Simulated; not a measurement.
# ErOs: one candidate of a structure search

The task: take a trial cell of ErOs to zero force and stress.

Program: an electronic-structure code. Level of theory: DFT PBE, scalar-relativistic, plane waves, PAW; 4f electrons in the core of a trivalent norm-conserving potential. These are calculated values, not measurements.

2 further runs of the same task are left out: 2 that didn't finish.

## Step 1: The system as given

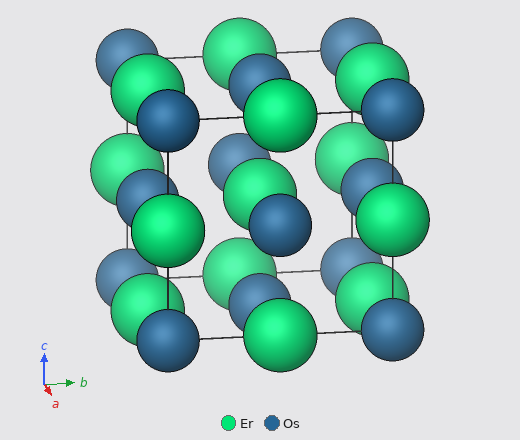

Start, viewed slightly off an axis; erbium green, osmium blue. Atoms on the faces are drawn again on the opposite ones. The cell drawn here is the conventional one.

Structure file:

```
CELL_PARAMETERS angstrom
0.00000 2.81096 2.81096
2.81096 0.00000 2.81096
2.81096 2.81096 0.00000
ATOMIC_POSITIONS crystal
Er 0.50000 0.50000 0.50000
Os 0.00000 0.00000 0.00000
```

Recipe of the guess: random cell by space group and Wyckoff sites (Fm-3m, No. 225). Lengths come from tabulated atomic sizes and are only a guess.

## Step 2: A first look at the guess

The input, input.yaml:

```yaml
crystal:
  lattice:
    - [0.0, 2.81096028, 2.81096028]
    - [2.81096028, 0.0, 2.81096028]
    - [2.81096028, 2.81096028, 0.0]
  atoms:
    - { symbol: Er, position: [0.5, 0.5, 0.5] }
    - { symbol: Os, position: [0.0, 0.0, 0.0] }
basis:
  ecutwfc: 770
kpoints:
  mp_grid: { grid: [6, 6, 6] }
hamiltonian:
  xc: pbe
  pseudopotentials:
    kind: paw
    paw: { Er: "pseudopotentials/pbe/nc/lanthanide_3plus/Er.nc.paw" }
scf:
  occupations: { method: gaussian, width: 0.1 }
  lower_state_search: "off"
output:
  forces: true
  stress: true
  eigenvalues: true
```

Command:

```
> dft run input.yaml --threads 1 --pin off --max-ram 2560MiB --backend cpu --events-out ev --progress --plain --runs-dir out
```

The program printed:

```text
[... 33 lines left out ...]
SCF 1 converged in 7 iterations: F = -12611.427662 eV  dr2 = 8.19e-8
SCF converged after 7 iterations
Free energy (F): -12611.427662 eV
Harris-Foulkes:  -12611.427662 eV  (|F-HF|=7.42e-8)
Internal energy: -12611.405602 eV  (E = F + TS)
E sigma→0 (E₀):  -12611.416632 eV
Entropy (-TS):   -0.022060 eV (-11.030 meV/atom)
Fermi energy:    13.834329 eV
--- Per-component energies (eV) ---
  E_band       = -314.216799
  E_kinetic    = 872.107884
  E_local      = -1881.805748  (includes V_loc(G=0)·N_el)
  E_nonlocal   = -5.893520
  E_hartree    = 701.650086
  E_xc         = -580.175962
  E_vxc        = -491.401244  (∫ρ·V_xc dr)
  E_paw        = -9012.412972  (= ΣΔE_a)
  E_vpaw       = -210.521063  (= ΣTr[D̂ρ^β])
  E_aug_tail   = -0.000036  (compensation charges beyond the density's cutoff)
  E_ewald      = -2704.875333
  E_smearing   = -0.022060  (= −TS)
  E_closure    = 0.000000  (closes the sum)
  Σ components = -12611.427662   (vs F -12611.427662, Δ=0.00e0)
--- Forces (eV/Å), atoms counted from 1 ---
  atom   1  Er     0.00000000    -0.00000000     0.00000000
  atom   2  Os    -0.00000000     0.00000000    -0.00000000
  max |Σ_I F_I| component: 1.67e-29 eV/Å
--- Stress (GPa, compression-positive) ---
        1.164573       0.000000      -0.000000
        0.000000       1.164573       0.000000
       -0.000000       0.000000       1.164573
  P = ⅓ Tr σ = 1.1646 GPa (11.646 kbar)
--- Band table (eV; the first three rows and the last of 16) ---
  k-point 0: bands = ["-70.6269", "-35.3918", "-30.1378", "-30.1378", "-30.1378", "-9.2551", "-9.2551", "-9.2551", "7.8517", "11.5952", "11.5952", "11.8225", "11.8225", "11.8225", "20.1404", "20.1404", "20.1404", "21.9473"]
  k-point 1: bands = ["-70.6268", "-35.3920", "-30.1382", "-30.1382", "-30.1371", "-9.3167", "-9.2735", "-9.2735", "8.4555", "11.8240", "11.9243", "11.9243", "12.1289", "12.1289", "18.8115", "19.4739", "19.4739", "20.8759"]
  k-point 2: bands = ["-70.6267", "-35.3923", "-30.1391", "-30.1391", "-30.1358", "-9.4366", "-9.3099", "-9.3099", "10.0582", "11.9380", "12.6975", "12.6975", "13.0065", "13.0065", "16.3153", "17.3653", "17.3653", "19.6736"]
  k-point 15: bands = ["-70.6265", "-35.3838", "-30.1508", "-30.1464", "-30.1392", "-9.3968", "-9.3592", "-9.3466", "11.1866", "11.5479", "12.2872", "12.7285", "12.9792", "14.1314", "16.0957", "17.0207", "17.8415", "19.9709"]
```

Run time: 2 s. Hardware: 1 thread of Arm Neoverse V1, shared host; peak memory 0.31 GiB.

Read-out: pressure 1.2 GPa, largest force 0.00 eV/Å, gap on this mesh none (metal). A guess like this is first relaxed loosely on the coarse mesh.

## Step 3: Rough relaxation on the coarse mesh

Edit input.yaml of step 2 so:

```diff
@@ -24 +24,6 @@
   eigenvalues: true
+relax:
+  adjacent_minimum: "off"
+  f_tol: 0.04
+  max_steps: 70
+  cell: { stress_tol: 0.4 }
```

Command:

```
> dft run input.yaml --threads 1 --pin off --max-ram 2560MiB --backend cpu --events-out ev --progress --plain --runs-dir out
```

The program printed:

```text
Warning: RAYON_NUM_THREADS=1 ignored (pool sized by the plan → 1); use --threads N
Er: read from a norm-conserving record beside PAW files; such a site has no one-centre terms, and under a hybrid no exact exchange with its core (scaled_semilocal), whatever hamiltonian.pseudopotentials.frozen_core_exchange says
Engine: dft, aarch64-unknown-linux-gnu
Pseudopotentials: kind: paw
Pseudopotential: Er, nc, valence charge 11, recommended cutoff 761.918815 eV (normal), <dir>
Pseudopotential: Os, paw, valence charge 16, recommended cutoff 420 eV (normal), Os.paw
Functional definition: PBE
  parameter kappa = 0.804
  parameter beta = 0.06672455060314922
  exchange = pbe_x(kappa = kappa, mu = beta*pi^2/3)
  correlation = pbe_c(beta = beta)
Crystal: 2 atoms, lattice volume = 44.422 Å³
Basis set: ecut = 770 eV, 2109 PW (Γ), exchange–correlation on 72×72×72 points (8 copies of the dense FFT grid, shifted against one another)
Bands: 18, of which v1, the nominal top of the filled ones, is band 14 counted from 1 (13 counted from 0)
Symmetry: 48 space group operations
Space group: Fm-3m (ITA 225), of the structure as read, at distance tolerance 3.5e-5 Å
k-points: 16 of 216
Non-local potential: Er, projectors of the file, l = 0: 2, l = 1: 2, l = 2: 2, l = 3: 1
Non-local potential: Os, projectors of the file, l = 0: 3, l = 1: 2, l = 2: 2, l = 3: 1
PAW form: soft (Blöchl's): semilocal exchange-correlation on the pseudo side does not see the compensation charge
PAW one-centre angular grid: Os, 590 points (default); XC on 64 Gauss nodes
Initial density: superposition of atomic densities (chi_scale 0.1, normalization cell, long waves kept (reshape's long-wave potential 0.00 eV rms))
Initial wavefunctions: pseudopotential atomic-orbital guess
Functional: x = pbe(κ = 0.804, μ = 0.2195149727645171), c = pbe(β = 0.06672455060314922)
SCF iter   1: F=—  HF=-12611.881574 eV  |F-HF|=—  |Δ(HF+E_count)|=         —  Δρ=6.66e-2  dr2=2.83e0  ethr=3.10e-3  ⟨swp⟩=4.2  Hψ=1162  notcnv=0
preconditioner: auto → Kerker (q_TF=auto, 2.511 Å⁻¹)  [metal: Δε(μ)=0.090 eV  Ē_g=4.646 eV  σ=0.100 eV  W_gap=0.43  n_scr=14 (ndim 8)  ℏωp=18.5 eV  f_vac=0.000  D(μ)=3.54/eV (n_scr^D=50)]
SCF iter   2: F=—  HF=-12611.503907 eV  |F-HF|=—  |Δ(HF+E_count)|=   3.78e-1  Δρ=2.86e-2  dr2=4.88e-1  ethr=3.10e-3  ⟨swp⟩=2.5  Hψ=495  notcnv=0
preconditioner: auto → none  [insulator: Δε(μ)=0.125 eV  Ē_g=4.810 eV  σ=0.100 eV  W_gap=0.59  n_scr=14 (ndim 8)  ℏωp=18.5 eV  f_vac=0.000  D(μ)=3.28/eV (n_scr^D=26)  ε∞_Penn≈15.8]
SCF iter   3: F=—  HF=-12611.425991 eV  |F-HF|=—  |Δ(HF+E_count)|=   7.79e-2  Δρ=1.72e-3  dr2=8.34e-4  ethr=1.81e-3  ⟨swp⟩=2.8  Hψ=439  notcnv=0  defer=2
SCF iter   4: F=—  HF=-12611.427745 eV  |F-HF|=—  |Δ(HF+E_count)|=   1.75e-3  Δρ=6.26e-4  dr2=2.57e-4  ethr=3.09e-6  ⟨swp⟩=2.4  Hψ=511  notcnv=0  defer=2
SCF iter   5: F=—  HF=-12611.427663 eV  |F-HF|=—  |Δ(HF+E_count)|=   8.19e-5  Δρ=1.00e-4  dr2=3.08e-6  ethr=9.51e-7  ⟨swp⟩=2.0  Hψ=470  notcnv=0  defer=2
SCF iter   6: F=—  HF=-12611.427662 eV  |F-HF|=—  |Δ(HF+E_count)|=   1.01e-6  Δρ=1.90e-5  dr2=1.61e-7  ethr=3.70e-10  ⟨swp⟩=8.0  Hψ=1594  notcnv=0
SCF iter   7: F=-12611.427662 eV  HF=-12611.427662 eV  |F-HF|=7.42e-8  |Δ(HF+E_count)|=   1.00e-8  Δρ=1.05e-5  dr2=8.19e-8  ethr=3.70e-10  ⟨swp⟩=4.2  Hψ=986  notcnv=0
SCF 1 converged in 7 iterations: F = -12611.427662 eV  dr2 = 8.19e-8
relax step   1: F+E_penalty+E_count = -12611.42766205 eV  Δ(F+E_penalty+E_count) = +0.000e0 eV  max|allowed force component| = 2.130e-29 eV/Å  Δτ_max = 0.0000 Å  P = +1.165 GPa  Ω = 44.422 Å³  (7 SCF iters, dr2 threshold 1.00e-7 eV, accepted)
Crystal: 2 atoms, lattice volume = 45.781 Å³
Basis set: ecut = 770 eV, 2229 PW (Γ), exchange–correlation on 72×72×72 points (8 copies of the dense FFT grid, shifted against one another)
Initial density: handed on by an earlier stage of this run
Initial wavefunctions: those handed on with the density
iter 1 solved again at ethr=1.26e-5 eV; its pass at ethr=3.10e-3 eV (dr2=3.40e-3 eV) is discarded
SCF iter   1: F=—  HF=-12611.425661 eV  |F-HF|=—  |Δ(HF+E_count)|=         —  Δρ=2.19e-3  dr2=3.69e-3  ethr=1.26e-5  ⟨swp⟩=2.0  Hψ=1619  notcnv=0
preconditioner: auto → Kerker (q_TF=auto, 2.498 Å⁻¹)  [metal: Δε(μ)=0.076 eV  Ē_g=4.811 eV  σ=0.100 eV  W_gap=0.39  n_scr=14 (ndim 8)  ℏωp=18.2 eV  f_vac=0.000  D(μ)=4.50/eV (n_scr^D=58)]
SCF iter   2: F=—  HF=-12611.425156 eV  |F-HF|=—  |Δ(HF+E_count)|=   5.06e-4  Δρ=1.01e-3  dr2=7.79e-4  ethr=1.26e-5  ⟨swp⟩=1.0  Hψ=288  notcnv=0
SCF iter   3: F=—  HF=-12611.425013 eV  |F-HF|=—  |Δ(HF+E_count)|=   1.43e-4  Δρ=2.23e-4  dr2=3.40e-5  ethr=2.88e-6  ⟨swp⟩=2.1  Hψ=336  notcnv=0
SCF iter   4: F=—  HF=-12611.425007 eV  |F-HF|=—  |Δ(HF+E_count)|=   5.94e-6  Δρ=4.25e-5  dr2=9.62e-7  ethr=1.26e-7  ⟨swp⟩=2.4  Hψ=428  notcnv=0
iter 5 did not close the SCF: its close was put off for the readings that it lacked (scf_convergence_deferred on its scf_iter line)
SCF iter   5: F=-12611.425007 eV  HF=-12611.425007 eV  |F-HF|=4.04e-8  |Δ(HF+E_count)|=   6.11e-8  Δρ=1.15e-5  dr2=9.31e-8  ethr=3.56e-9  ⟨swp⟩=2.4  Hψ=472  notcnv=0
SCF iter   6: F=-12611.425007 eV  HF=-12611.425007 eV  |F-HF|=7.97e-10  |Δ(HF+E_count)|=   5.45e-9  Δρ=2.39e-6  dr2=1.88e-9  ethr=3.45e-10  ⟨swp⟩=3.2  Hψ=1022  notcnv=0
SCF 2 converged in 6 iterations: F = -12611.425007 eV  dr2 = 1.88e-9
relax step   2: F+E_penalty+E_count = -12611.42500677 eV  Δ(F+E_penalty+E_count) = +2.655e-3 eV  max|allowed force component| = 9.664e-30 eV/Å  Δτ_max = 0.0000 Å  P = -1.708 GPa  Ω = 45.781 Å³  energy of the carried Pulay correction = -5.088e-5 eV  (6 SCF iters, dr2 threshold 2.00e-7 eV, rejected (line search))
Crystal: 2 atoms, lattice volume = 44.963 Å³
Basis set: ecut = 770 eV, 2133 PW (Γ), exchange–correlation on 72×72×72 points (8 copies of the dense FFT grid, shifted against one another)
iter 1 solved again at ethr=5.12e-6 eV; its pass at ethr=3.10e-3 eV (dr2=1.38e-3 eV) is discarded
SCF iter   1: F=—  HF=-12611.429767 eV  |F-HF|=—  |Δ(HF+E_count)|=         —  Δρ=1.31e-3  dr2=1.28e-3  ethr=5.12e-6  ⟨swp⟩=1.7  Hψ=1672  notcnv=0
preconditioner: auto → Kerker (q_TF=auto, 2.506 Å⁻¹)  [metal: Δε(μ)=0.080 eV  Ē_g=4.871 eV  σ=0.100 eV  W_gap=0.40  n_scr=14 (ndim 8)  ℏωp=18.4 eV  f_vac=0.000  D(μ)=4.31/eV (n_scr^D=58)]
SCF iter   2: F=—  HF=-12611.429585 eV  |F-HF|=—  |Δ(HF+E_count)|=   1.82e-4  Δρ=6.04e-4  dr2=2.69e-4  ethr=4.74e-6  ⟨swp⟩=1.0  Hψ=288  notcnv=0
SCF iter   3: F=—  HF=-12611.429533 eV  |F-HF|=—  |Δ(HF+E_count)|=   5.14e-5  Δρ=1.31e-4  dr2=1.13e-5  ethr=9.96e-7  ⟨swp⟩=2.1  Hψ=338  notcnv=0
SCF iter   4: F=—  HF=-12611.429536 eV  |F-HF|=—  |Δ(HF+E_count)|=   2.08e-6  Δρ=2.41e-5  dr2=3.27e-7  ethr=4.17e-8  ⟨swp⟩=2.4  Hψ=421  notcnv=0
SCF iter   5: F=—  HF=-12611.429537 eV  |F-HF|=—  |Δ(HF+E_count)|=   1.43e-6  Δρ=5.84e-6  dr2=2.36e-8  ethr=1.21e-9  ⟨swp⟩=2.2  Hψ=434  notcnv=0
SCF iter   6: F=-12611.429537 eV  HF=-12611.429537 eV  |F-HF|=1.24e-10  |Δ(HF+E_count)|=   2.42e-9  Δρ=1.22e-6  dr2=4.84e-10  ethr=4.74e-12  ⟨swp⟩=3.8  Hψ=1154  notcnv=0
SCF 3 converged in 6 iterations: F = -12611.429537 eV  dr2 = 4.84e-10
relax step   3: F+E_penalty+E_count = -12611.42953693 eV  Δ(F+E_penalty+E_count) = -1.875e-3 eV  max|allowed force component| = 1.223e-29 eV/Å  Δτ_max = 0.0000 Å  P = -0.030 GPa  Ω = 44.963 Å³  energy of the carried Pulay correction = -2.044e-5 eV  (6 SCF iters, accepted)
Basis set: ecut = 770 eV, 2133 PW (Γ), exchange–correlation on 80×80×80 points (8 copies of the dense FFT grid, shifted against one another)
Initial wavefunctions: pseudopotential atomic-orbital guess (no wavefunctions were taken with the density)
iter 1 solved again at ethr=2.94e-8 eV; its pass at ethr=3.10e-3 eV (dr2=7.93e-6 eV) is discarded
SCF iter   1: F=—  HF=-12611.429559 eV  |F-HF|=—  |Δ(HF+E_count)|=         —  Δρ=1.57e-5  dr2=3.19e-9  ethr=2.94e-8  ⟨swp⟩=3.1  Hψ=2075  notcnv=0
preconditioner: auto → Kerker (q_TF=auto, 2.506 Å⁻¹)  [metal: Δε(μ)=0.076 eV  Ē_g=4.878 eV  σ=0.100 eV  W_gap=0.38  n_scr=14 (ndim 8)  ℏωp=18.4 eV  f_vac=0.000  D(μ)=4.39/eV (n_scr^D=58)]
SCF iter   2: F=—  HF=-12611.429560 eV  |F-HF|=—  |Δ(HF+E_count)|=   1.35e-6  Δρ=7.97e-6  dr2=8.34e-10  ethr=1.18e-11  ⟨swp⟩=2.9  Hψ=594  notcnv=0
iter 3 did not close the SCF: its close was put off for the readings that it lacked (scf_convergence_deferred on its scf_iter line)
SCF iter   3: F=-12611.429560 eV  HF=-12611.429560 eV  |F-HF|=1.07e-9  |Δ(HF+E_count)|=   1.74e-7  Δρ=7.65e-7  dr2=6.42e-11  ethr=3.09e-12  ⟨swp⟩=2.0  Hψ=425  notcnv=0
iter 4 did not close the SCF: its close was put off for the readings that it lacked (scf_convergence_deferred on its scf_iter line)
SCF iter   4: F=-12611.429560 eV  HF=-12611.429560 eV  |F-HF|=5.46e-11  |Δ(HF+E_count)|=   1.04e-9  Δρ=1.98e-7  dr2=9.20e-12  ethr=1.00e-12  ⟨swp⟩=1.0  Hψ=288  notcnv=0
iter 5 did not close the SCF: its close was put off for the readings that it lacked (scf_convergence_deferred on its scf_iter line)
SCF iter   5: F=-12611.429560 eV  HF=-12611.429560 eV  |F-HF|=1.82e-12  |Δ(HF+E_count)|=  5.82e-11  Δρ=3.58e-8  dr2=8.11e-13  ethr=1.00e-12  ⟨swp⟩=1.0  Hψ=288  notcnv=0
iter 6 did not close the SCF: its close was put off for the readings that it lacked (scf_convergence_deferred on its scf_iter line)
SCF iter   6: F=-12611.429560 eV  HF=-12611.429560 eV  |F-HF|=1.82e-12  |Δ(HF+E_count)|=  3.64e-12  Δρ=1.39e-8  dr2=1.24e-13  ethr=1.00e-12  ⟨swp⟩=1.0  Hψ=288  notcnv=0
SCF iter   7: F=-12611.429560 eV  HF=-12611.429560 eV  |F-HF|=1.82e-12  |Δ(HF+E_count)|=    0.00e0  Δρ=2.47e-9  dr2=3.79e-15  ethr=1.00e-12  ⟨swp⟩=1.3  Hψ=661  notcnv=0
SCF 4 converged in 7 iterations: F = -12611.429560 eV  dr2 = 3.79e-15
relax step   4: F+E_penalty+E_count = -12611.42956029 eV  Δ(F+E_penalty+E_count) = -2.336e-5 eV  max|allowed force component| = 1.321e-29 eV/Å  Δτ_max = 0.0000 Å  P = -0.029 GPa  Ω = 44.963 Å³  stress off target by 2.88e-2 GPa  SCF on the basis re-selected at this cell (its energy is not comparable with the rows above)  (7 SCF iters)
basis re-selected at this cell: Δ(F+E_penalty+E_count) = -2.336e-5 eV, ΔP = +0.002 GPa vs the last step (what re-selecting the basis moved, of the pressure what is left beyond the Pulay correction that the steps carried, after the strain that the cell walked since its last selection, with what the two solves' SCF thresholds leave and, on support functions, any second-order correction that the steps lacked; it is no measure of the basis error at this ecutwfc). The dense FFT grid was sized anew with the basis: this SCF ran on 40×40×40 points, the steps before it on 36×36×36, so part of this shift can come from that change (see relax.cell in the input reference). This SCF's stress stands 2.88e-2 GPa from its target on what of the cell is left free (relax.cell.stress_tol is 4.00e-1 GPa) and its largest allowed force component is 1.32e-29 eV/Å (relax.f_tol is 4.00e-2 eV/Å): within both
SCF converged after 7 iterations
Free energy (F): -12611.429560 eV
Harris-Foulkes:  -12611.429560 eV  (|F-HF|=1.82e-12)
Internal energy: -12611.407625 eV  (E = F + TS)
E sigma→0 (E₀):  -12611.418593 eV
Entropy (-TS):   -0.021935 eV (-10.968 meV/atom)
Fermi energy:    13.631001 eV
--- Per-component energies (eV) ---
  E_band       = -319.773099
  E_kinetic    = 871.433020
  E_local      = -1897.500510  (includes V_loc(G=0)·N_el)
  E_nonlocal   = -5.953977
  E_hartree    = 706.883436
  E_xc         = -579.914683
  E_vxc        = -491.048196  (∫ρ·V_xc dr)
  E_paw        = -9012.375525  (= ΣΔE_a)
  E_vpaw       = -210.470270  (= ΣTr[D̂ρ^β])
  E_aug_tail   = -0.000037  (compensation charges beyond the density's cutoff)
  E_ewald      = -2693.979349
  E_smearing   = -0.021935  (= −TS)
  E_closure    = 0.000000  (closes the sum)
  Σ components = -12611.429560   (vs F -12611.429560, Δ=0.00e0)
--- Forces (eV/Å), atoms counted from 1 ---
  atom   1  Er     0.00000000    -0.00000000    -0.00000000
  atom   2  Os    -0.00000000     0.00000000     0.00000000
  max |Σ_I F_I| component: 2.41e-29 eV/Å
--- Stress (GPa, compression-positive) ---
       -0.028791      -0.000000       0.000000
       -0.000000      -0.028791      -0.000000
        0.000000      -0.000000      -0.028791
  P = ⅓ Tr σ = -0.0288 GPa (-0.288 kbar)
--- Band table (eV; the first three rows and the last of 16) ---
  k-point 0: bands = ["-70.8309", "-35.6387", "-30.3381", "-30.3381", "-30.3381", "-9.4963", "-9.4963", "-9.4963", "7.6842", "11.4323", "11.4323", "11.6617", "11.6617", "11.6617", "19.8638", "19.8638", "19.8638", "21.7374"]
  k-point 1: bands = ["-70.8309", "-35.6388", "-30.3386", "-30.3386", "-30.3376", "-9.5548", "-9.5136", "-9.5136", "8.2793", "11.6618", "11.7539", "11.7539", "11.9629", "11.9629", "18.5548", "19.2083", "19.2083", "20.5835"]
  k-point 2: bands = ["-70.8307", "-35.6389", "-30.3394", "-30.3394", "-30.3366", "-9.6687", "-9.5479", "-9.5479", "9.8630", "11.7686", "12.5104", "12.5104", "12.8234", "12.8234", "16.0747", "17.1267", "17.1267", "19.4137"]
  k-point 15: bands = ["-70.8306", "-35.6311", "-30.3503", "-30.3463", "-30.3396", "-9.6317", "-9.5951", "-9.5837", "11.0335", "11.3547", "12.0966", "12.5450", "12.7834", "13.9269", "15.8588", "16.7708", "17.5853", "19.7152"]
--- Relaxed structure (3 steps of the walk, 2 accepted, 1 SCFs on fresh bases) ---
  F+E_penalty+E_count = -12611.42956029 eV   max|allowed force component| = 1.321e-29 eV/Å   (the final SCF, on the basis selected at the relaxed cell)
  cell:  # Å, volume = 44.9628 Å³
    - [6.623983642764267e-34, 2.822329401727384, 2.822329401727384]
    - [2.822329401727384, 3.0572232197373547e-34, 2.822329401727384]
    - [2.822329401727384, 2.822329401727384, -3.566760423026913e-34]
  atoms:
    - { symbol: Er, position: [0.5, 0.5, 0.5] }
    - { symbol: Os, position: [2.320549106847218e-47, -1.898631087420451e-47, -3.294206074755141e-47] }
```

It took 8 s on 1 thread of Arm Neoverse V1, shared host; peak memory 0.34 GiB.

Step by step:

| step | E - E(step 1) (eV/cell) | largest force component (eV/Å) | pressure (GPa) | volume (Å³) |
| --- | --- | --- | --- | --- |
| 1 | 0.0000 | 0.0000 | 1.16 | 44.42 |
| 2 | 0.0027 | 0.0000 | -1.71 | 45.78 |
| 3 | -0.0019 | 0.0000 | -0.03 | 44.96 |
| 4 | -0.0019 | 0.0000 | -0.03 | 44.96 |

Step 1 is the start. Step 4 repeats the geometry before it on a plane-wave basis chosen anew for that cell, so its energy need not be comparable with the rows above. Step 2 was tried and not accepted.

Lengths and angles in the start's conventional setting:

|  | before | after | change |
| --- | --- | --- | --- |
| a (Å) | 5.622 | 5.645 | +0.4 % |
| b (Å) | 5.622 | 5.645 | +0.4 % |
| c (Å) | 5.622 | 5.645 | +0.4 % |
| volume (Å³/atom) | 22.21 | 22.48 | +1.2 % |
| shortest distance (Å) | 2.811 | 2.822 | +0.4 % |
| space group (0.01 Å) | Fm-3m | Fm-3m | same |

The run keeps the 48 symmetry operations of the start, so it could not have lowered the symmetry.

(Part 1 of 2 ends here.)
